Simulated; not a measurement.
# (CdSe)1(MgSe)3 [001] superlattice, started as zinc blende: from the cell to its phonons

Wanted: phonon frequencies of (CdSe)1(MgSe)3 [001] superlattice, started as zinc blende and what follows from them.

Method: DFT PBEsol, scalar-relativistic, plane waves, PAW.

The structure was built from a prototype and need not be the compound's stable phase.

### Step 1. The structure

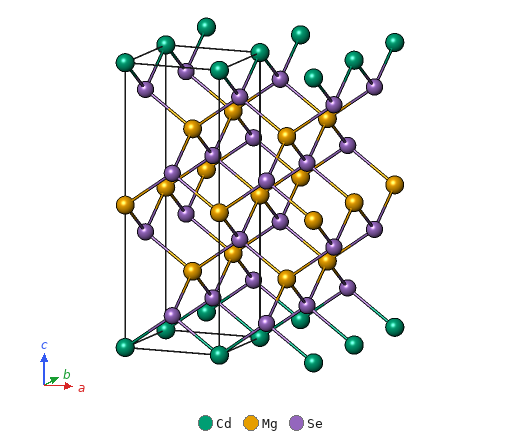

The starting structure, seen slightly off an axis (cadmium teal, magnesium orange, selenium purple). 2×2×1 cells are drawn. Some periodic images of atoms are drawn too.

### Step 2. Relaxation

The cell and atoms are relaxed, since residual forces and stress would shift the frequencies.

input.yaml reads:

```yaml
crystal:
  lattice:
    - [2.965, 2.965, 0.0]
    - [-2.965, 2.965, 0.0]
    - [0.0, 0.0, 11.86]
  atoms:
    - { symbol: Cd, position: [0.0, 0.0, 0.0] }
    - { symbol: Mg, position: [0.5, 0.5, 0.25] }
    - { symbol: Mg, position: [0.0, 0.0, 0.5] }
    - { symbol: Mg, position: [0.5, 0.5, 0.75] }
    - { symbol: Se, position: [0.5, 0.0, 0.125] }
    - { symbol: Se, position: [0.0, 0.5, 0.375] }
    - { symbol: Se, position: [0.5, 0.0, 0.625] }
    - { symbol: Se, position: [0.0, 0.5, 0.875] }
kpoints:
  mp_grid: { grid: [6, 6, 2] }
hamiltonian:
  xc: pbesol
scf:
  occupations: { method: gaussian, width: 0.02 }
output:
  forces: true
  stress: true
  eigenvalues: true
  write_density: true
  write_potential: true
  elf: true
  volumetric_format: npy
relax:
  adjacent_minimum: "off"
  f_tol: 0.005
  max_steps: 80
  cell: { stress_tol: 0.05 }
```

Launch:

```console
dft run input.yaml --threads 8 --pin off --max-ram 14336MiB --backend cpu --events-out ev --progress --plain --runs-dir out
```

Numbers of over 12 decimals in the logs are rounded to 6 here.

Log:

```text
Engine: dft, x86_64-unknown-linux-gnu
Pseudopotentials: kind: paw
Pseudopotential: Cd, paw, valence charge 20, recommended cutoff 420 eV (normal), Cd.paw
Pseudopotential: Mg, paw, valence charge 10, recommended cutoff 420 eV (normal), Mg.paw
Pseudopotential: Se, paw, valence charge 16, recommended cutoff 420 eV (normal), Se.paw
Functional definition: PBEsol
  exchange = pbesol_x
  correlation = pbesol_c
Crystal: 8 atoms, lattice volume = 208.528 Å³
Basis set: ecut = 420 eV, 3995 PW (Γ), exchange–correlation on 60×60×160 points (8 copies of the dense FFT grid, shifted against one another)
Bands: 69, of which v1, the nominal top of the filled ones, is band 57 counted from 1 (56 counted from 0)
Symmetry: 8 space group operations
Space group: P-4m2 (ITA 115), of the structure as read, at distance tolerance 5.9e-5 Å
k-points: 20 of 72
Non-local potential: Cd, projectors of the file, l = 0: 3, l = 1: 2, l = 2: 2, l = 3: 1
Non-local potential: Mg, projectors of the file, l = 0: 3, l = 1: 2, l = 2: 1
Non-local potential: Se, projectors of the file, l = 0: 2, l = 1: 2, l = 2: 3, l = 3: 1
PAW form: soft (Blöchl's): semilocal exchange-correlation on the pseudo side does not see the compensation charge
PAW frozen core: Cd, regenerated for the run's functional, and the local potential with it (the file was generated under x = pbe(κ = 0.804, μ = 0.219515), c = pbe(β = 0.066725))
PAW frozen core: Mg, regenerated for the run's functional, and the local potential with it (the file was generated under x = pbe(κ = 0.804, μ = 0.219515), c = pbe(β = 0.066725))
PAW frozen core: Se, regenerated for the run's functional, and the local potential with it (the file was generated under x = pbe(κ = 0.804, μ = 0.219515), c = pbe(β = 0.066725))
PAW one-centre angular grid: Cd, 590 points (default); XC on 64 Gauss nodes
PAW one-centre angular grid: Mg, 110 points (default); XC on 64 Gauss nodes
PAW one-centre angular grid: Se, 590 points (default); XC on 64 Gauss nodes
Initial density: superposition of atomic densities (neutral atoms: chi_scale 0, normalization atom), corrected by the library's trained network
Initial wavefunctions: pseudopotential atomic-orbital guess
Functional: x = pbesol(κ = 0.804, μ = 0.123457), c = pbesol(β = 0.046)
SCF iter   1: F=—  HF=-35625.399902 eV  |F-HF|=—  |Δ(HF+E_count)|=         —  Δρ=2.91e-3  dr2=2.74e-2  ethr=1.77e-3  ⟨swp⟩=6.7  Hψ=5111  notcnv=0  defer=10
preconditioner: auto → Resta (q_TF=auto, 2.467 Å⁻¹)  ε∞=3.4  [insulator: Δε(μ)=1.879 eV  Ē_g=10.696 eV  σ=0.020 eV  W_gap=1.00  n_scr=56 (ndim 8)  ℏωp=16.7 eV  f_vac=0.142  D(μ)=0.00/eV (n_scr^D=0)  ε∞_Penn≈3.4]
SCF iter   2: F=—  HF=-35625.393496 eV  |F-HF|=—  |Δ(HF+E_count)|=   6.41e-3  Δρ=1.20e-3  dr2=4.86e-3  ethr=2.40e-5  ⟨swp⟩=2.1  Hψ=2212  notcnv=0  defer=119
SCF iter   3: F=—  HF=-35625.392743 eV  |F-HF|=—  |Δ(HF+E_count)|=   7.53e-4  Δρ=4.82e-4  dr2=7.62e-4  ethr=4.26e-6  ⟨swp⟩=2.0  Hψ=1596  notcnv=0  defer=119
SCF iter   4: F=—  HF=-35625.392836 eV  |F-HF|=—  |Δ(HF+E_count)|=   9.30e-5  Δρ=1.44e-4  dr2=5.38e-5  ethr=6.68e-7  ⟨swp⟩=2.0  Hψ=1905  notcnv=0  defer=119
SCF iter   5: F=—  HF=-35625.392792 eV  |F-HF|=—  |Δ(HF+E_count)|=   4.42e-5  Δρ=5.01e-5  dr2=6.63e-6  ethr=4.72e-8  ⟨swp⟩=2.0  Hψ=2261  notcnv=0  defer=119
SCF iter   6: F=—  HF=-35625.392796 eV  |F-HF|=—  |Δ(HF+E_count)|=   4.84e-6  Δρ=2.18e-5  dr2=8.43e-7  ethr=5.81e-9  ⟨swp⟩=2.0  Hψ=2321  notcnv=0  defer=119
SCF iter   7: F=-35625.392798 eV  HF=-35625.392798 eV  |F-HF|=4.70e-8  |Δ(HF+E_count)|=   1.12e-6  Δρ=7.03e-6  dr2=9.36e-8  ethr=8.77e-11  ⟨swp⟩=11.4  Hψ=10374  notcnv=0
SCF 1 converged in 7 iterations: F = -35625.392798 eV  dr2 = 9.36e-8
  greatest PAW one-centre occupation: 1.000 electrons in one spin orbital (limit 2), on the Cd atom at site 0 (counted from 0), in its partial waves of l = 0
relax step   1: F+E_penalty+E_count = -35625.39279762 eV  Δ(F+E_penalty+E_count) = +0.000e0 eV  max|allowed force component| = 5.203e-1 eV/Å  Δτ_max = 0.0000 Å  P = +1.291 GPa  Ω = 208.528 Å³  (7 SCF iters, dr2 threshold 1.00e-7 eV, accepted)
Crystal: 8 atoms, lattice volume = 214.235 Å³
Basis set: ecut = 420 eV, 4127 PW (Γ), exchange–correlation on 60×60×160 points (8 copies of the dense FFT grid, shifted against one another)
Initial density: handed on by an earlier stage of this run
Initial wavefunctions: those handed on with the density
iter 1 solved again at ethr=5.28e-5 eV; its pass at ethr=3.10e-3 eV (dr2=6.02e-2 eV) is discarded
SCF iter   1: F=—  HF=-35625.452519 eV  |F-HF|=—  |Δ(HF+E_count)|=         —  Δρ=6.71e-3  dr2=6.07e-2  ethr=5.28e-5  ⟨swp⟩=2.5  Hψ=6268  notcnv=0
preconditioner: auto → Resta (q_TF=auto, 2.456 Å⁻¹)  ε∞=3.4  [insulator: Δε(μ)=1.817 eV  Ē_g=10.619 eV  σ=0.020 eV  W_gap=1.00  n_scr=56 (ndim 8)  ℏωp=16.4 eV  f_vac=0.142  D(μ)=0.00/eV (n_scr^D=0)  ε∞_Penn≈3.4]
SCF iter   2: F=—  HF=-35625.437265 eV  |F-HF|=—  |Δ(HF+E_count)|=   1.53e-2  Δρ=3.26e-3  dr2=1.21e-2  ethr=5.28e-5  ⟨swp⟩=2.9  Hψ=1970  notcnv=0
SCF iter   3: F=—  HF=-35625.435660 eV  |F-HF|=—  |Δ(HF+E_count)|=   1.61e-3  Δρ=5.51e-4  dr2=5.04e-4  ethr=1.06e-5  ⟨swp⟩=2.6  Hψ=2634  notcnv=0
SCF iter   4: F=—  HF=-35625.435825 eV  |F-HF|=—  |Δ(HF+E_count)|=   1.66e-4  Δρ=1.72e-4  dr2=6.81e-5  ethr=4.42e-7  ⟨swp⟩=2.0  Hψ=2509  notcnv=0
SCF iter   5: F=—  HF=-35625.435832 eV  |F-HF|=—  |Δ(HF+E_count)|=   6.87e-6  Δρ=6.43e-5  dr2=1.22e-5  ethr=5.97e-8  ⟨swp⟩=2.0  Hψ=2440  notcnv=0
SCF iter   6: F=—  HF=-35625.435837 eV  |F-HF|=—  |Δ(HF+E_count)|=   4.53e-6  Δρ=1.94e-5  dr2=1.26e-6  ethr=1.07e-8  ⟨swp⟩=2.0  Hψ=2380  notcnv=0
SCF iter   7: F=-35625.435838 eV  HF=-35625.435838 eV  |F-HF|=2.59e-8  |Δ(HF+E_count)|=   1.46e-6  Δρ=7.66e-6  dr2=1.29e-7  ethr=7.02e-10  ⟨swp⟩=10.1  Hψ=11313  notcnv=0
SCF 2 converged in 7 iterations: F = -35625.435838 eV  dr2 = 1.29e-7
  Residual-converged pass: ⟨swp⟩=1.1  Hψ=1461  notcnv=0  max |occ|·‖R‖ = 7.0e-9 eV (tolerance 1.0e-8 eV)  dr2=1.29e-7  dr2_onsite=5.27e-8  max |Δocc| = 0.0e0
relax step   2: F+E_penalty+E_count = -35625.43583796 eV  Δ(F+E_penalty+E_count) = -4.304e-2 eV  max|allowed force component| = 2.086e-1 eV/Å  Δτ_max = 0.1079 Å  P = -0.304 GPa  Ω = 214.235 Å³  energy of the carried Pulay correction = -4.556e-4 eV  (7 SCF iters, dr2 threshold 8.00e-7 eV, accepted)
Crystal: 8 atoms, lattice volume = 213.346 Å³
iter 1 solved again at ethr=5.88e-6 eV; its pass at ethr=3.10e-3 eV (dr2=6.71e-3 eV) is discarded
SCF iter   1: F=—  HF=-35625.447445 eV  |F-HF|=—  |Δ(HF+E_count)|=         —  Δρ=2.34e-3  dr2=6.80e-3  ethr=5.88e-6  ⟨swp⟩=2.4  Hψ=6056  notcnv=0
preconditioner: auto → Resta (q_TF=auto, 2.458 Å⁻¹)  ε∞=3.4  [insulator: Δε(μ)=1.861 eV  Ē_g=10.624 eV  σ=0.020 eV  W_gap=1.00  n_scr=56 (ndim 8)  ℏωp=16.5 eV  f_vac=0.135  D(μ)=0.00/eV (n_scr^D=0)  ε∞_Penn≈3.4]
SCF iter   2: F=—  HF=-35625.445868 eV  |F-HF|=—  |Δ(HF+E_count)|=   1.58e-3  Δρ=1.16e-3  dr2=1.43e-3  ethr=5.88e-6  ⟨swp⟩=2.0  Hψ=1844  notcnv=0
SCF iter   3: F=—  HF=-35625.445714 eV  |F-HF|=—  |Δ(HF+E_count)|=   1.54e-4  Δρ=1.77e-4  dr2=4.69e-5  ethr=1.25e-6  ⟨swp⟩=2.1  Hψ=2600  notcnv=0
SCF iter   4: F=—  HF=-35625.445657 eV  |F-HF|=—  |Δ(HF+E_count)|=   5.61e-5  Δρ=5.64e-5  dr2=6.72e-6  ethr=4.11e-8  ⟨swp⟩=2.0  Hψ=2440  notcnv=0
SCF iter   5: F=—  HF=-35625.445658 eV  |F-HF|=—  |Δ(HF+E_count)|=   1.06e-6  Δρ=2.19e-5  dr2=1.19e-6  ethr=5.90e-9  ⟨swp⟩=2.0  Hψ=2500  notcnv=0
SCF iter   6: F=-35625.445659 eV  HF=-35625.445659 eV  |F-HF|=7.11e-8  |Δ(HF+E_count)|=   2.30e-7  Δρ=5.72e-6  dr2=1.08e-7  ethr=7.02e-10  ⟨swp⟩=9.4  Hψ=11180  notcnv=0
SCF 3 converged in 6 iterations: F = -35625.445659 eV  dr2 = 1.08e-7
  Residual-converged pass: ⟨swp⟩=1.0  Hψ=1460  notcnv=0  max |occ|·‖R‖ = 6.9e-9 eV (tolerance 1.0e-8 eV)  dr2=1.08e-7  dr2_onsite=2.47e-8  max |Δocc| = 0.0e0
relax step   3: F+E_penalty+E_count = -35625.44565879 eV  Δ(F+E_penalty+E_count) = -9.821e-3 eV  max|allowed force component| = 1.711e-2 eV/Å  Δτ_max = 0.0344 Å  P = -0.063 GPa  Ω = 213.346 Å³  energy of the carried Pulay correction = -3.855e-4 eV  (6 SCF iters, dr2 threshold 8.00e-7 eV, accepted)
[...]
relax step   4: F+E_penalty+E_count = -35625.44578671 eV  Δ(F+E_penalty+E_count) = -1.279e-4 eV  max|allowed force component| = 1.428e-3 eV/Å  Δτ_max = 0.0019 Å  P = -0.004 GPa  Ω = 213.099 Å³  energy of the carried Pulay correction = -3.659e-4 eV  (5 SCF iters, dr2 threshold 1.97e-8 eV, accepted)
Initial wavefunctions: pseudopotential atomic-orbital guess (no wavefunctions were taken with the density)
iter 1 solved again at ethr=7.50e-8 eV; its pass at ethr=3.10e-3 eV (dr2=8.55e-5 eV) is discarded
SCF iter   1: F=—  HF=-35625.440297 eV  |F-HF|=—  |Δ(HF+E_count)|=         —  Δρ=4.55e-4  dr2=1.27e-5  ethr=7.50e-8  ⟨swp⟩=3.5  Hψ=8762  notcnv=0
preconditioner: auto → Resta (q_TF=auto, 2.458 Å⁻¹)  ε∞=3.4  [insulator: Δε(μ)=1.866 eV  Ē_g=10.636 eV  σ=0.020 eV  W_gap=1.00  n_scr=56 (ndim 8)  ℏωp=16.5 eV  f_vac=0.135  D(μ)=0.00/eV (n_scr^D=0)  ε∞_Penn≈3.4]
SCF iter   2: F=—  HF=-35625.444808 eV  |F-HF|=—  |Δ(HF+E_count)|=   4.51e-3  Δρ=2.30e-4  dr2=2.48e-6  ethr=1.11e-8  ⟨swp⟩=2.0  Hψ=1808  notcnv=0
SCF iter   3: F=—  HF=-35625.446092 eV  |F-HF|=—  |Δ(HF+E_count)|=   1.28e-3  Δρ=4.38e-5  dr2=1.64e-7  ethr=2.17e-9  ⟨swp⟩=2.0  Hψ=1800  notcnv=0
SCF iter   4: F=—  HF=-35625.446138 eV  |F-HF|=—  |Δ(HF+E_count)|=   4.63e-5  Δρ=5.20e-6  dr2=2.62e-8  ethr=1.44e-10  ⟨swp⟩=2.0  Hψ=2380  notcnv=0
SCF iter   5: F=—  HF=-35625.446139 eV  |F-HF|=—  |Δ(HF+E_count)|=   5.41e-7  Δρ=1.27e-6  dr2=6.70e-9  ethr=2.30e-11  ⟨swp⟩=2.0  Hψ=2380  notcnv=0
SCF iter   6: F=—  HF=-35625.446139 eV  |F-HF|=—  |Δ(HF+E_count)|=   9.31e-9  Δρ=3.52e-7  dr2=4.81e-10  ethr=5.88e-12  ⟨swp⟩=2.0  Hψ=1728  notcnv=0
SCF iter   7: F=-35625.446139 eV  HF=-35625.446139 eV  |F-HF|=7.28e-12  |Δ(HF+E_count)|=  3.64e-10  Δρ=9.18e-8  dr2=3.11e-11  ethr=1.00e-12  ⟨swp⟩=6.2  Hψ=6254  notcnv=0
SCF 5 converged in 7 iterations: F = -35625.446139 eV  dr2 = 3.11e-11
relax step   5: F+E_penalty+E_count = -35625.44613881 eV  Δ(F+E_penalty+E_count) = -3.521e-4 eV  max|allowed force component| = 1.461e-3 eV/Å  Δτ_max = 0.0000 Å  P = -0.005 GPa  Ω = 213.099 Å³  stress off target by 1.74e-2 GPa  SCF on the basis re-selected at this cell (its energy is not comparable with the rows above)  (7 SCF iters)
basis re-selected at this cell: Δ(F+E_penalty+E_count) = -3.521e-4 eV, ΔP = -0.001 GPa vs the last step (what re-selecting the basis moved, of the pressure what is left beyond the Pulay correction that the steps carried, after the strain that the cell walked since its last selection, with what the two solves' SCF thresholds leave and, on support functions, any second-order correction that the steps lacked; it is no m [...]
SCF converged after 7 iterations
Free energy (F): -35625.446139 eV
Harris-Foulkes:  -35625.446139 eV  (|F-HF|=7.28e-12)
Internal energy: -35625.446139 eV  (E = F + TS)
E sigma→0 (E₀):  -35625.446139 eV
Fermi energy:    5.981196 eV
--- Per-component energies (eV) ---
  E_band       = -3228.244664
  E_kinetic    = 1210.695999
  E_local      = -20106.107175  (includes V_loc(G=0)·N_el)
  E_nonlocal   = -2048.617036
  E_hartree    = 9094.360249
  E_xc         = -676.652258
  E_vxc        = -727.469293  (∫ρ·V_xc dr)
  E_paw        = -12327.348112  (= ΣΔE_a)
  E_vpaw       = 254.534118  (= ΣTr[D̂ρ^β])
  E_aug_tail   = -0.002342  (compensation charges beyond the density's cutoff)
  E_ewald      = -10776.327812
  E_core_change = 4.552348  (= ΣΔE_core)
  E_smearing   = -0.000000  (= −TS)
  E_closure    = -0.000000  (closes the sum)
  Σ components = -35625.446139   (vs F -35625.446139, Δ=0.00e0)
--- Forces (eV/Å), atoms counted from 1 ---
  atom   1  Cd     0.00000000     0.00000000    -0.00000000
  atom   2  Mg     0.00000000     0.00000000     0.00028548
  atom   3  Mg     0.00000000     0.00000000    -0.00000000
  atom   4  Mg     0.00000000     0.00000000    -0.00028548
  atom   5  Se    -0.00000000    -0.00000000     0.00146094
  atom   6  Se    -0.00000000    -0.00000000    -0.00016144
  atom   7  Se    -0.00000000    -0.00000000     0.00016144
  atom   8  Se    -0.00000000    -0.00000000    -0.00146094
  max |Σ_I F_I| component: 1.46e-16 eV/Å
--- Stress (GPa, compression-positive) ---
        0.001924      -0.000000      -0.000000
       -0.000000       0.001924       0.000000
       -0.000000       0.000000      -0.017431
  P = ⅓ Tr σ = -0.0045 GPa (-0.045 kbar)
--- Band table (eV; the first three rows and the last of 20) ---
  k-point 0: bands = [... 53 lower, 4.2869, 4.9635, 5.0497, 5.0497, 6.9125, 8.2309, 9.1836, 9.2049, ... 8 higher]
  k-point 1: bands = [... 53 lower, 4.5478, 4.5478, 4.9508, 4.9508, 7.7827, 8.2188, 8.5049, 8.7742, ... 8 higher]
  k-point 2: bands = [... 53 lower, 4.3389, 4.3896, 4.7502, 5.0140, 7.8043, 8.7083, 9.2790, 9.4438, ... 8 higher]
  k-point 19: bands = [... 53 lower, 3.4628, 3.4897, 3.5279, 3.5279, 8.7859, 8.7859, 9.0739, 9.0739, ... 8 higher]
--- Relaxed structure (4 steps of the walk, 4 accepted, 1 SCFs on fresh bases) ---
  F+E_penalty+E_count = -35625.44613881 eV   max|allowed force component| = 1.461e-3 eV/Å   (the final SCF, on the basis selected at the relaxed cell)
  cell:  # Å, volume = 213.0991 Å³
    - [2.992437, 2.992437, 0]
    - [-2.992437, 2.992437, 0]
    - [0, 0, 11.898761]
  atoms:
    - { symbol: Cd, position: [0, 0, 1.4398131717240045e-19] }
    - { symbol: Mg, position: [0.500000, 0.500000, 0.253359] }
    - { symbol: Mg, position: [0, 0, 0.500000] }
    - { symbol: Mg, position: [0.500000, 0.500000, 0.746641] }
    - { symbol: Se, position: [0.500000, 0, 0.131033] }
    - { symbol: Se, position: [0, 0.500000, 0.376655] }
    - { symbol: Se, position: [0.500000, 0, 0.623345] }
    - { symbol: Se, position: [0, 0.500000, 0.868967] }
```

The job ended after 8.9 s (8 threads of Intel Xeon 6975P-C (Granite Rapids), shared host; peak memory 1.1 GiB).

The steps of the relaxation:

```tsv
step	energy less that of the first step (eV)	largest force component (eV/Å)	pressure (GPa)	volume (Å³)
1	0.0000	0.5203	1.29	208.53
2	-0.0430	0.2086	-0.30	214.23
3	-0.0529	0.0171	-0.06	213.35
4	-0.0530	0.0014	0.00	213.10
5*	-0.0533	0.0015	0.00	213.10
```

Relaxation steps marked * repeat the geometry before them on a plane-wave basis chosen anew for their cell, so energy and pressure can jump there.

The run keeps the 8 symmetry operations that it works with, so distortions that break them were not tested.

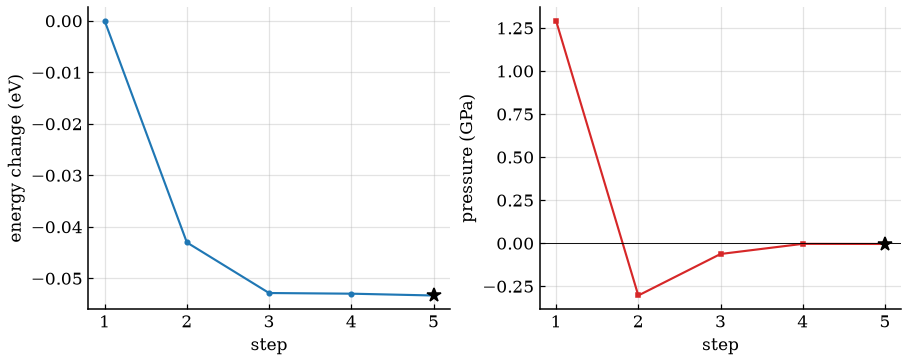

Energy and pressure along the relaxation. Stars mark steps on a basis chosen anew.

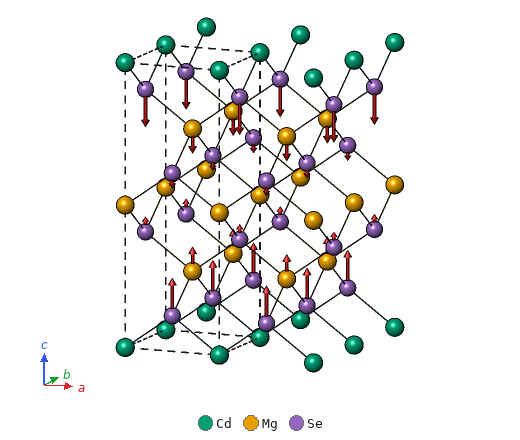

Displacements in the relaxation, exaggerated, measured against the changing cell; the longest in the cell stands for 0.07 Å. 2×2×1 cells are drawn. Some periodic images of atoms are drawn too.

```tsv
conventional cell, symmetrised	before	after	change
a (Å)	4.193	4.232	+0.9 %
b (Å)	4.193	4.232	+0.9 %
c (Å)	11.860	11.899	+0.3 %
volume (Å³/atom)	26.07	26.64	+2.2 %
```

The atoms that moved most (Å, as changes of fractional coordinates times the final cell):

```tsv
atom	dx	dy	dz	length
Se5	0.000	0.000	0.072	0.072
Se8	0.000	0.000	-0.072	0.072
Mg4	0.000	0.000	-0.040	0.040
Mg2	0.000	0.000	0.040	0.040
Se7	0.000	0.000	-0.020	0.020
Se6	0.000	0.000	0.020	0.020
```

This step gave:

```yaml
pressure: -0.004528 GPa
gap_on_the_k_mesh: 1.863 eV
volume_per_atom: 26.64 Å³
direct_gap_on_mesh: 1.863 eV
```

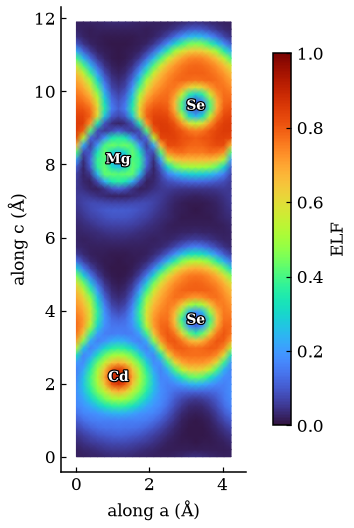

ELF in the ac plane at fractional y = 0.000, with atoms of Cd and Mg and Se within 0.2 Å of it. It is the smooth field of the valence electrons, not physical close to the nuclei. The map starts off the cell's origin, so that atoms lie inside it.

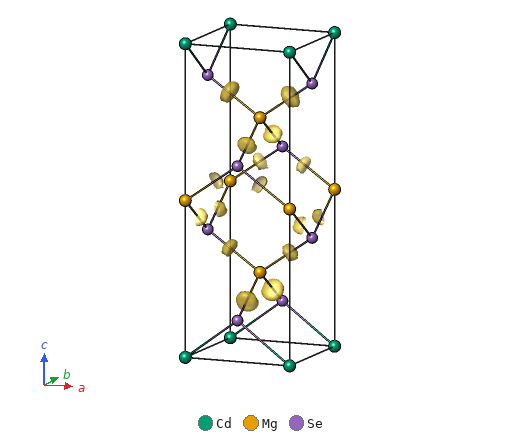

Surface of ELF = 0.84.

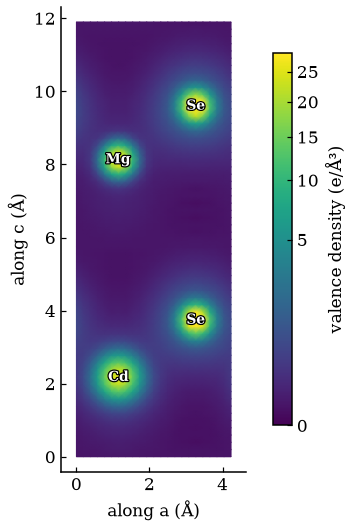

Valence density in the ac plane at fractional y = 0.000, with atoms of Cd and Mg and Se within 0.2 Å of it. It is the smooth field of the valence electrons, not physical close to the nuclei. The map starts off the cell's origin, so that atoms lie inside it. The colour scale is stretched toward low values.

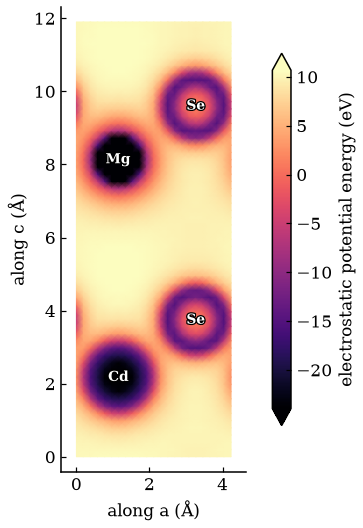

Electrostatic potential energy in the ac plane at fractional y = 0.000, with atoms of Cd and Mg and Se within 0.2 Å of it. With pseudopotentials it is smooth inside the atoms' cores, unlike the true potential. The map starts off the cell's origin, so that atoms lie inside it.

In this step the volume went from 26.07 to 26.64 Å³/atom.

[end of part 1 of 3]

[Logs are printed without paths, hosts, clocks, repeated set-up lines and the standing remarks that a program may print on its own settings, such as how far it seeks lower states.]

[Hosts, paths, dates, database ids (printed as entryN), source tags and the programs' standing remarks are cut or masked in the printed files.]
